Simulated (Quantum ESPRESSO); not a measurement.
# Ag: work function by face, part 5 of 6

Which face of Ag holds its electrons most tightly, and does packing explain the order?

Quantum ESPRESSO 7.5; plane-wave DFT, PBE, PseudoDojo norm-conserving pseudopotentials.

So far. Step 7 (Relaxation with pw.x of (100), PBE): The relaxation lowers the energy by 3 meV an atom. On the free atoms the largest force ends at 0.009 eV/Å. Step 11 (Potential by pp.x of (100)): On (100) the work function under PBEsol lies +0.13 eV from PBE's.

### Step 12. Relaxing the ions of (110), PBE

Level of this step: plane-wave DFT, PBE, GBRV ultrasoft pseudopotentials (Quantum ESPRESSO 7.5).

System of this step: Ag(110), 7 layers. The cell holds 7 atoms: 7 Ag. Its edges and angles: a = 4.090 Å, b = 2.892 Å, c = 24.676 Å, α = 90.0°, β = 90.0°, γ = 90.0°. It derives from Ag. Vacuum lies along c.

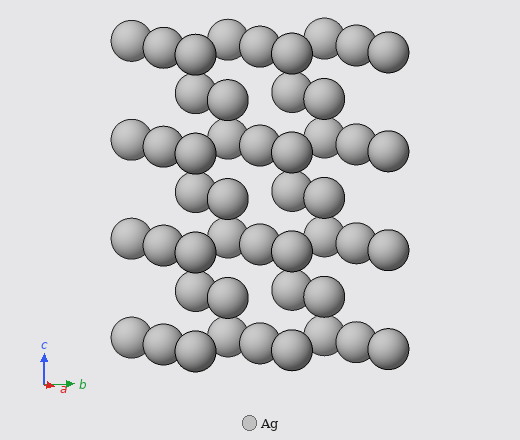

The cell of this step (silver light grey). 2×2×1 cells are drawn. Some periodic images of atoms are drawn too.

File 110.relax.in:

```
&control
  prefix = '110.relax'
  outdir = './out'
  pseudo_dir = './pseudo'
  nstep = 40
  forc_conv_thr = 0.001
  calculation = 'relax'
/
&system
  ibrav = 0
  nat = 7
  ntyp = 1
  ecutwfc = 40
  ecutrho = 200
  occupations = 'smearing'
  smearing = 'mv'
  degauss = 0.02
/
&electrons
  conv_thr = 1e-07
  mixing_beta = 0.4
  electron_maxstep = 120
  mixing_mode = 'local-TF'
/
&ions
/
ATOMIC_SPECIES
  Ag  107.8682  ag_pbe_v1.4.uspp.F.UPF
CELL_PARAMETERS angstrom
  4.09000000000000 0.00000000000000 0.00000000000000
  0.00000000000000 2.89206673505298 0.00000000000000
  0.00000000000000 0.00000000000000 24.67620020515894
ATOMIC_POSITIONS crystal
  Ag  0.000000000000 0.000000000000 0.324199023087
  Ag  0.500000000000 0.500000000000 0.382799348724
  Ag  0.000000000000 0.000000000000 0.441399674362 0 0 0
  Ag  0.500000000000 0.500000000000 0.500000000000 0 0 0
  Ag  0.000000000000 0.000000000000 0.558600325638 0 0 0
  Ag  0.500000000000 0.500000000000 0.617200651276
  Ag  0.000000000000 0.000000000000 0.675800976913
K_POINTS automatic
  8 10 1 0 0 0
```

On the command line:

```bash
OMP_NUM_THREADS=1 mpirun -n 4 pw.x -nk 4 -in 110.relax.in > 110.relax.out
```

The log of the run:

```text
[banner, memory and clock lines left out]
Program PWSCF v.7.5 starts

          URL

     Message from routine setup:
     using ibrav=0 with symmetry is DISCOURAGED, use correct ibrav instead

     G-vector sticks info

     bravais-lattice index     =            0
     lattice parameter (alat)  =       7.7290  a.u.
     unit-cell volume          =    1969.7291 (a.u.)^3
     number of atoms/cell      =            7
     number of atomic types    =            1
     number of electrons       =       133.00
     number of Kohn-Sham states=           80
     kinetic-energy cutoff     =      40.0000  Ry
     charge density cutoff     =     200.0000  Ry
     scf convergence threshold =      1.0E-07
     mixing beta               =       0.4000
     number of iterations used =            8  local-TF  mixing
     energy convergence thresh.=      1.0E-04
     force convergence thresh. =      1.0E-03
     Exchange-correlation=  SLA  PW   PBX  PBC
                           (   1   4   3   4   0   0   0)
     nstep                     =           40

     celldm(1)=   7.728980  celldm(2)=   0.000000  celldm(3)=   0.000000
     celldm(4)=   0.000000  celldm(5)=   0.000000  celldm(6)=   0.000000

     crystal axes: (cart. coord. in units of alat)
               a(1) = (   1.000000   0.000000   0.000000 )
               a(2) = (   0.000000   0.707107   0.000000 )
               a(3) = (   0.000000   0.000000   6.033301 )

     reciprocal axes: (cart. coord. in units 2 pi/alat)
               b(1) = (  1.000000  0.000000  0.000000 )
               b(2) = (  0.000000  1.414214  0.000000 )
               b(3) = (  0.000000  0.000000  0.165747 )

     PseudoPot. # 1 for Ag read from file:
     ./pseudo/ag_pbe_v1.4.uspp.F.UPF
     Pseudo is Ultrasoft + core correction, Zval = 19.0
     Generated by new atomic code, or converted to UPF format
     Using radial grid of  887 points,  6 beta functions with:
                l(1) =   0
                l(2) =   0
                l(3) =   1
                l(4) =   1
                l(5) =   2
                l(6) =   2
     Q(r) pseudized with  6 coefficients,  rinner =    1.300   1.300   1.300
                                                       1.300   1.300

     atomic species   valence    mass     pseudopotential
     Ag               19.00   107.86820     Ag( 1.00)

      8 Sym. Ops., with inversion, found

   Cartesian axes

     site n.     atom                  positions (alat units)
         1        Ag     tau(   1) = (   0.0000000   0.0000000   1.9559902  )
         2        Ag     tau(   2) = (   0.5000000   0.3535534   2.3095436  )
         3        Ag     tau(   3) = (   0.0000000   0.0000000   2.6630970  )
         4        Ag     tau(   4) = (   0.5000000   0.3535534   3.0166504  )
         5        Ag     tau(   5) = (   0.0000000   0.0000000   3.3702038  )
         6        Ag     tau(   6) = (   0.5000000   0.3535534   3.7237572  )
         7        Ag     tau(   7) = (   0.0000000   0.0000000   4.0773106  )

     number of k points=    30  Marzari-Vanderbilt smearing, width (Ry)=  0.0200
                       cart. coord. in units 2pi/alat
        k(    1) = (   0.0000000   0.0000000   0.0000000), wk =   0.0250000
        k(    2) = (   0.0000000   0.1414214   0.0000000), wk =   0.0500000
        k(    3) = (   0.0000000   0.2828427   0.0000000), wk =   0.0500000
        k(    4) = (   0.0000000   0.4242641   0.0000000), wk =   0.0500000
        k(    5) = (   0.0000000   0.5656854   0.0000000), wk =   0.0500000
        k(    6) = (   0.0000000  -0.7071068   0.0000000), wk =   0.0250000
        k(    7) = (   0.1250000   0.0000000   0.0000000), wk =   0.0500000
        k(    8) = (   0.1250000   0.1414214   0.0000000), wk =   0.1000000
        k(    9) = (   0.1250000   0.2828427   0.0000000), wk =   0.1000000
        k(   10) = (   0.1250000   0.4242641   0.0000000), wk =   0.1000000
        k(   11) = (   0.1250000   0.5656854   0.0000000), wk =   0.1000000
        k(   12) = (   0.1250000  -0.7071068   0.0000000), wk =   0.0500000
        k(   13) = (   0.2500000   0.0000000   0.0000000), wk =   0.0500000
        k(   14) = (   0.2500000   0.1414214   0.0000000), wk =   0.1000000
        k(   15) = (   0.2500000   0.2828427   0.0000000), wk =   0.1000000
        k(   16) = (   0.2500000   0.4242641   0.0000000), wk =   0.1000000
        k(   17) = (   0.2500000   0.5656854   0.0000000), wk =   0.1000000
        k(   18) = (   0.2500000  -0.7071068   0.0000000), wk =   0.0500000
        k(   19) = (   0.3750000   0.0000000   0.0000000), wk =   0.0500000
        k(   20) = (   0.3750000   0.1414214   0.0000000), wk =   0.1000000
        k(   21) = (   0.3750000   0.2828427   0.0000000), wk =   0.1000000
        k(   22) = (   0.3750000   0.4242641   0.0000000), wk =   0.1000000
        k(   23) = (   0.3750000   0.5656854   0.0000000), wk =   0.1000000
        k(   24) = (   0.3750000  -0.7071068   0.0000000), wk =   0.0500000
        k(   25) = (  -0.5000000   0.0000000   0.0000000), wk =   0.0250000
        k(   26) = (  -0.5000000   0.1414214   0.0000000), wk =   0.0500000
        k(   27) = (  -0.5000000   0.2828427   0.0000000), wk =   0.0500000
        k(   28) = (  -0.5000000   0.4242641   0.0000000), wk =   0.0500000
        k(   29) = (  -0.5000000   0.5656854   0.0000000), wk =   0.0500000
        k(   30) = (  -0.5000000  -0.7071068   0.0000000), wk =   0.0250000

     Dense  grid:    94179 G-vectors     FFT dimensions: (  36,  25, 216)

     Smooth grid:    67079 G-vectors     FFT dimensions: (  32,  24, 192)

     Initial potential from superposition of free atoms

     starting charge     129.4997, renormalised to     133.0000

     negative rho (up, down):  4.768E-03 0.000E+00
     Starting wfcs are   91 randomized atomic wfcs

     per-process dynamical memory:   153.1 Mb

     Self-consistent Calculation

     iteration #  1     ecut=    40.00 Ry     beta= 0.40
     Davidson diagonalization with overlap
     ethr =  1.00E-02,  avg # of iterations =  6.5

     negative rho (up, down):  4.667E-02 0.000E+00

     total energy              =   -2069.23618829 Ry
     estimated scf accuracy    <      11.52793494 Ry

     iteration #  2     ecut=    40.00 Ry     beta= 0.40
     Davidson diagonalization with overlap
     ethr =  8.67E-03,  avg # of iterations =  1.0

     negative rho (up, down):  6.675E-02 0.000E+00

     total energy              =   -2068.93588144 Ry
     estimated scf accuracy    <       2.24961560 Ry

     iteration #  3     ecut=    40.00 Ry     beta= 0.40
     Davidson diagonalization with overlap
[...]
-50.4376 -50.4376 -50.4337 -50.4336  -2.4645  -1.6142  -1.4006  -1.2556
    -1.0946  -0.7911  -0.7576  -0.7200  -0.5279  -0.4596  -0.3239  -0.2067
    -0.1589  -0.0978  -0.0532   0.0873   0.1044   0.1764   0.2581   0.3854
     0.4640   0.6265   0.7606   0.8486   0.8844   0.9541   0.9566   1.0343
     1.0511   1.1961   1.2279   1.3612   1.5228   1.5331   1.6573   1.7570
     1.8944   1.9185   3.4422   5.2394   7.2166   7.4374   8.1021   8.8658
     8.9485   9.0308  10.7468  10.7849  10.9582  11.5473  12.0330  12.8212

          k = 0.0000 0.2828 0.0000 (  8443 PWs)   bands (ev):

   -87.3022 -87.2769 -87.2760 -87.2560 -87.2559 -86.9678 -86.9678 -50.8158
   -50.7933 -50.7886 -50.7714 -50.7616 -50.7490 -50.7430 -50.7372 -50.7352
   -50.7209 -50.7167 -50.7130 -50.7112 -50.7098 -50.7009 -50.4544 -50.4544
   -50.4376 -50.4376 -50.4375 -50.4375  -1.9161  -1.2657  -1.1542  -0.9688
    -0.9318  -0.8995  -0.8305  -0.7592  -0.5563  -0.4503  -0.4293  -0.3998
    -0.2704  -0.0648   0.0223   0.0450   0.2370   0.3248   0.4568   0.4912
     0.5256   0.5876   0.7662   0.8267   0.8505   0.9831   1.0434   1.1331
     1.1724   1.2670   1.3152   1.3615   1.4107   1.4949   1.5792   1.8567
     1.8886   2.0758   3.8957   5.8167   7.7745   8.6183   8.6411   9.4959
     9.5778   9.8048  11.2870  11.4333  11.4807  11.4828  12.0840  12.1116

          k = 0.0000 0.4243 0.0000 (  8401 PWs)   bands (ev):

   -87.2997 -87.2757 -87.2739 -87.2545 -87.2544 -86.9661 -86.9661 -50.8062
   -50.8040 -50.8007 -50.7781 -50.7619 -50.7580 -50.7558 -50.7463 -50.7459
   -50.7341 -50.7234 -50.7206 -50.7187 -50.7128 -50.7040 -50.4797 -50.4796
   -50.4375 -50.4375 -50.4351 -50.4351  -1.2779  -1.2213  -1.1941  -1.1345
    -1.0608  -1.0132  -0.9206  -0.7620  -0.6866  -0.5597  -0.3573  -0.3220
    -0.2707  -0.1266  -0.0607   0.2012   0.2834   0.5426   0.6338   0.6950
     0.8213   0.9419   0.9661   0.9833   1.0817   1.1462   1.2163   1.2481
     1.3329   1.4685   1.5072   1.5422   1.5423   1.5758   1.7230   1.8072
     1.9050   2.6109   4.6496   6.6449   8.4966   8.9900   9.5144   9.9103
    10.2260  10.3029  10.4950  11.1725  11.4518  12.0396  12.2876  12.7204

          k = 0.0000 0.5657 0.0000 (  8361 PWs)   bands (ev):

   -87.2975 -87.2747 -87.2722 -87.2532 -87.2532 -86.9647 -86.9647 -50.8221
   -50.8173 -50.7951 -50.7838 -50.7773 -50.7771 -50.7519 -50.7482 -50.7462
   -50.7387 -50.7277 -50.7277 -50.7196 -50.7133 -50.7077 -50.4999 -50.4999
   -50.4375 -50.4374 -50.4332 -50.4331  -1.4701  -1.3685  -1.3497  -1.2760
    -1.0757  -0.9867  -0.9429  -0.8704  -0.7161  -0.5913  -0.3582  -0.3151
    -0.2578  -0.1452  -0.0694   0.2178   0.2892   0.5744   0.8042   0.8416
     0.9710   1.0556   1.0940   1.2369   1.3631   1.3727   1.3801   1.4815
     1.6090   1.6416   1.6452   1.6527   1.6573   1.8638   1.8724   2.6104
     2.9563   3.9267   5.6938   6.5294   7.1867   7.2224   9.0833   9.3604
    10.8511  11.2334  11.9397  12.1008  12.1064  12.8051  12.8267  12.8570

          k = 0.0000-0.7071 0.0000 (  8316 PWs)   bands (ev):

   -87.2967 -87.2744 -87.2716 -87.2528 -87.2527 -86.9642 -86.9642 -50.8280
   -50.8229 -50.8022 -50.7861 -50.7847 -50.7736 -50.7503 -50.7482 -50.7464
   -50.7390 -50.7308 -50.7307 -50.7177 -50.7136 -50.7102 -50.5075 -50.5072
   -50.4375 -50.4372 -50.4326 -50.4325  -1.5516  -1.4444  -1.4268  -1.3533
    -1.1064  -1.0671  -0.9452  -0.9369  -0.6773  -0.5389  -0.3908  -0.3372
    -0.2696  -0.1713  -0.1249   0.2757   0.4287   0.5060   0.7513   0.9946
     0.9998   1.1897   1.2696   1.2754   1.3233   1.3942   1.4579   1.6286
     1.6298   1.6590   1.6683   1.6846   1.8224   1.8851   1.9007   4.3404
     4.3599   4.8732   4.9485   5.6028   5.9608   6.4990   8.8478   9.0920
    11.6520  12.1272  12.3582  12.4770  12.5307  13.3459  13.4299  13.6893

          k = 0.1250 0.0000 0.0000 (  8481 PWs)   bands (ev):

   -87.3047 -87.2785 -87.2781 -87.2578 -87.2577 -86.9697 -86.9697 -50.8280
   -50.8009 -50.7837 -50.7677 -50.7458 -50.7446 -50.7423 -50.7234 -50.7163
   -50.7150 -50.7046 -50.7028 -50.7023 -50.6877 -50.6870 -50.4406 -50.4405
   -50.4375 -50.4375 -50.4260 -50.4260  -2.5160  -1.7112  -1.4720  -1.2800
    -1.1991  -1.1033  -0.8563  -0.8325  -0.5828  -0.2239  -0.1873  -0.1268
    -0.1082  -0.0224   0.0831   0.1946   0.2271   0.2603   0.3686   0.4069
     0.4796   0.5784   0.5813   0.8210   0.8870   0.9084   0.9108   1.0456
     1.0471   1.1423   1.2732   1.3490   1.5831   1.5887   1.6480   1.8269
     1.8493   1.8588   3.3627   5.1370   5.9715   7.1042   7.3478   8.0555
     8.8020   8.8848   9.2177  10.7703  10.8784  11.2236  12.7311  12.8766

          k = 0.1250 0.1414 0.0000 (  8454 PWs)   bands (ev):

   -87.3039 -87.2781 -87.2775 -87.2573 -87.2572 -86.9692 -86.9692 -50.8248
   -50.7994 -50.7842 -50.7677 -50.7493 -50.7452 -50.7432 -50.7264 -50.7225
   -50.7153 -50.7090 -50.7049 -50.7037 -50.6944 -50.6940 -50.4398 -50.4397
   -50.4375 -50.4374 -50.4338 -50.4338  -2.3187  -1.5372  -1.3350  -1.2099
    -1.0556  -0.9999  -0.7782  -0.7461  -0.5272  -0.3197  -0.2508  -0.2083
    -0.1840  -0.0616   0.1041   0.1427   0.1890   0.1951   0.2985   0.3762
     0.4337   0.4931   0.7248   0.7757   0.8271   0.9110   0.9809   1.0250
     1.1339   1.1896   1.3528   1.3695   1.5049   1.5947   1.6567   1.7063
     1.8250   1.9267   3.5476   5.3648   6.3855   7.3184   7.6432   8.2408
     9.0385   9.0765   9.3870  10.9708  11.0593  11.3741  12.8025  13.0363

          k = 0.1250 0.2828 0.0000 (  8428 PWs)   bands (ev):

   -87.3020 -87.2770 -87.2759 -87.2561 -87.2560 -86.9678 -86.9678 -50.8164
   -50.7973 -50.7902 -50.7685 -50.7591 -50.7455 -50.7452 -50.7404 -50.7350
   -50.7186 -50.7177 -50.7143 -50.7123 -50.7060 -50.7016 -50.4544 -50.4543
   -50.4378 -50.4378 -50.4371 -50.4370  -1.8022  -1.1846  -1.0888  -1.0085
    -0.9151  -0.8747  -0.7205  -0.6981  -0.5486  -0.4568  -0.4182  -0.3185
    -0.2199  -0.0981   0.0288   0.1193   0.2785   0.3310   0.3591   0.3684
     0.4873   0.6069   0.7451   0.7941   0.8059   0.9829   1.0109   1.0409
     1.0441   1.2165   1.3810   1.3968   1.4774   1.5823   1.6631   1.7735
     1.8192   2.2191   4.0721   5.9788   7.3910   7.8943   8.4370   8.7848
     9.6399   9.6864   9.8994  11.5319  11.5596  11.8449  11.8601  12.8724

          k = 0.1250 0.4243 0.0000 (  8400 PWs)   bands (ev):

   -87.2995 -87.2758 -87.2738 -87.2545 -87.2545 -86.9661 -86.9661 -50.8100
   -50.8030 -50.8024 -50.7709 -50.7688 -50.7605 -50.7564 -50.7478 -50.7418
   -50.7325 -50.7243 -50.7204 -50.7159 -50.7129 -50.7043 -50.4795 -50.4794
   -50.4373 -50.4372 -50.4352 -50.4351  -1.2701  -1.2165  -1.1414  -1.0273
    -1.0232  -0.9119  -0.8669  -0.7351  -0.6817  -0.5493  -0.3510  -0.2096
    -0.1581  -0.1495  -0.0255   0.2457   0.2999   0.3519   0.5188   0.7199
     0.7664   0.8608   0.9060   0.9724   1.0130   1.1007   1.1375   1.1860
     1.3788   1.3948   1.4594   1.4965   1.6099   1.7035   1.7742   1.7762
     1.8080   2.9310   4.8937   6.8421   8.5537   8.6368   9.3106   9.5397
     9.6633  10.1126  10.4777  10.6536  10.8087  11.6486  12.3844  12.6869

          k = 0.1250 0.5657 0.0000 (  8364 PWs)   bands (ev):

   -87.2975 -87.2748 -87.2722 -87.2532 -87.2532 -86.9647 -86.9647 -50.8227
   -50.8152 -50.8058 -50.7835 -50.7793 -50.7710 -50.7574 -50.7443 -50.7433
   -50.7394 -50.7275 -50.7261 -50.7203 -50.7127 -50.7074 -50.4995 -50.4994
   -50.4372 -50.4371 -50.4332 -50.4331  -1.4039  -1.3050  -1.2899  -1.2228
    -1.0483  -0.9952  -0.9688  -0.8611  -0.7279  -0.5313  -0.4556  -0.3341
    -0.2034  -0.0452   0.1714   0.2863   0.2927   0.4958   0.6619   0.8288
     0.9194   1.0160   1.0409   1.1619   1.2320   1.2985   1.4368   1.4984
     1.5203   1.5611   1.5763   1.6845   1.7190   1.7971   1.8007   2.6200
     3.1271   4.2368   5.9920   6.6128   7.3501   7.4910   9.2204   9.5326
    10.2864  10.8841  10.9863  11.3680  11.9670  12.1557  12.3584  12.9566

          k = 0.1250-0.7071 0.0000 (  8332 PWs)   bands (ev):

   -87.2967 -87.2744 -87.2716 -87.2528 -87.2527 -86.9642 -86.9642 -50.8283
   -50.8208 -50.8108 -50.7908 -50.7863 -50.7660 -50.7526 -50.7448 -50.7445
   -50.7405 -50.7316 -50.7
[key lines of the parts left out:]
total energy              =   -2069.24972486 Ry
the Fermi energy is     4.6611 ev
convergence has been achieved in  10 iterations
```

Elapsed: 18 min, on 4 MPI ranks of Arm Neoverse V2, shared host; peak memory 1.1 GiB; 72 min of CPU time.

The steps of the relaxation:

| step | energy less that of the first step (eV) | largest force (eV/Å) |
| --- | --- | --- |
| 1 | 0.0000 | 0.3347 |
| 2 | -0.0046 | 0.3030 |
| 3 | -0.0091 | 0.2711 |
| 4 | -0.0148 | 0.2234 |
| 5 | -0.0212 | 0.1537 |
| 6 | -0.0263 | 0.0583 |
| 7 | -0.0272 | 0.0750 |
| 8 | -0.0274 | 0.0737 |
| 9 | -0.0279 | 0.0670 |
| 10 | -0.0284 | 0.0538 |
| 11 | -0.0290 | 0.0330 |
| 12 | -0.0294 | 0.0050 |

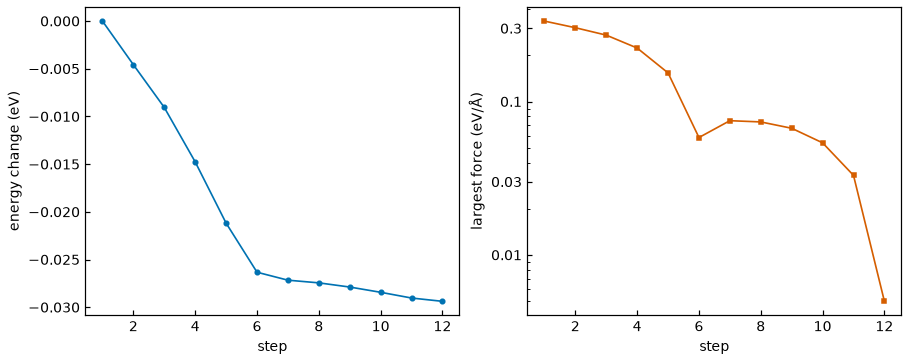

Energy and largest force along the relaxation.

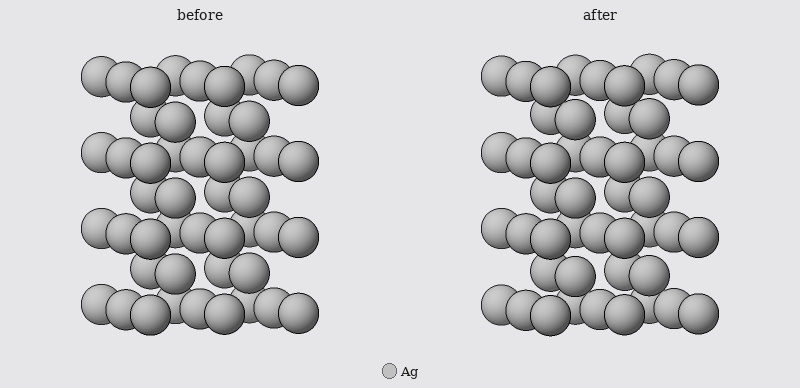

The structure before and after the relaxation, drawn at the same scale.

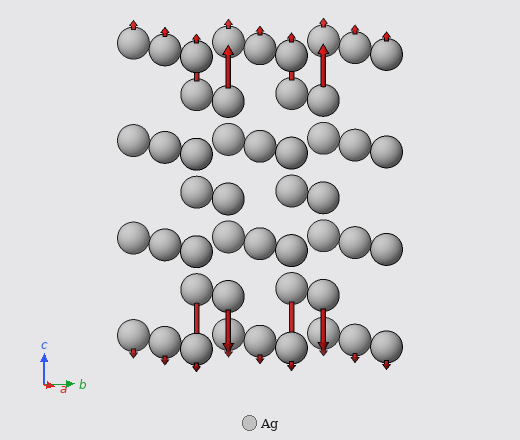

Displacements in the relaxation, exaggerated; the longest in the cell stands for 0.10 Å. 2×2×1 cells are drawn. Some periodic images of atoms are drawn too.

The atoms that moved most (Å):

| atom | dx | dy | dz | length |
| --- | --- | --- | --- | --- |
| Ag2 | 0.000 | 0.000 | -0.096 | 0.096 |
| Ag6 | 0.000 | 0.000 | 0.096 | 0.096 |
| Ag7 | 0.000 | 0.000 | 0.022 | 0.022 |
| Ag1 | 0.000 | 0.000 | -0.022 | 0.022 |

The relaxation lowers the energy by 4 meV an atom. On the free atoms the largest force ends at 0.005 eV/Å.

This step gave:

```
free energy  : -28153.5777 eV
Fermi energy : 4.661 eV
```

[end of part 5 of 6]

[Logs are printed without paths, hosts, clocks, repeated set-up lines and the standing remarks that a program may print on its own settings, such as how far it seeks lower states.]

[Hosts, paths, dates, database ids (printed as entryN), source tags and the programs' standing remarks are cut or masked in the printed files.]

[Maps of the electrostatic potential energy from the unnamed code leave out the sawtooth potential of an applied field or a dipole correction, so their vacuum need not be flat; planar profiles and work functions include it.]
